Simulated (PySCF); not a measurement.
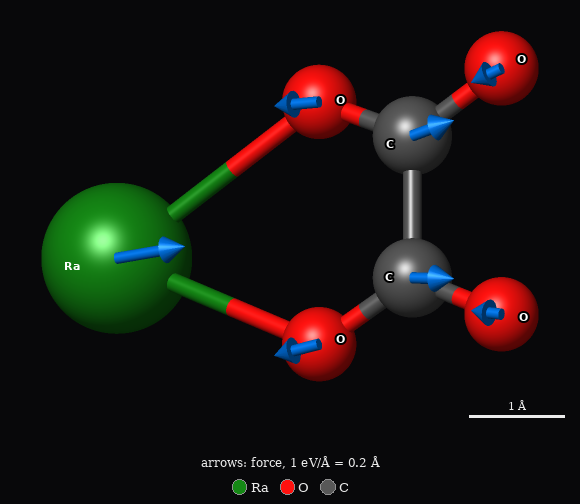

Starting geometry of RaC2O4 with the computed forces as blue arrows. A ball-and-stick model, seen at a tilt.

Theory: PySCF, RKS PBE0, Ra CRENBL with ECP78, O def2-SVP, C def2-SVP; non-relativistic Hamiltonian with scalar-relativistic core potentials; density fitting. (symmetry kept (C2v))

What follows when this structure is relaxed?

Answer. It isn't relaxed: the largest force vector, on the Ra atom, is 4.22 eV/Å. The final displacements follow the starting forces only in part (cosine between the two patterns 0.70). After 7 geometry steps the energy has fallen by 1.533 eV. The largest force component goes from 4.2 to 0.007 eV/Å. The Ra atom moves most after the best rigid fit: 0.42 Å. Largest moves by element: Ra 0.42 Å, O 0.10 Å, C 0.04 Å. Among the contacts that change: C–Ra 3.730 → 3.289 Å, O–Ra 2.830 → 2.393 Å, C–O 1.275 → 1.314 Å, C–O 1.239 → 1.203 Å. Bond angles that change, for instance: O–Ra–O 56.1° → 67.4°, Ra–O–C 126.4° → 122.3°, C–C–O 117.4° → 120.0°. The run took 37 s on 2 threads of Arm Neoverse V1, on a shared host, peak memory 0.81 GiB.
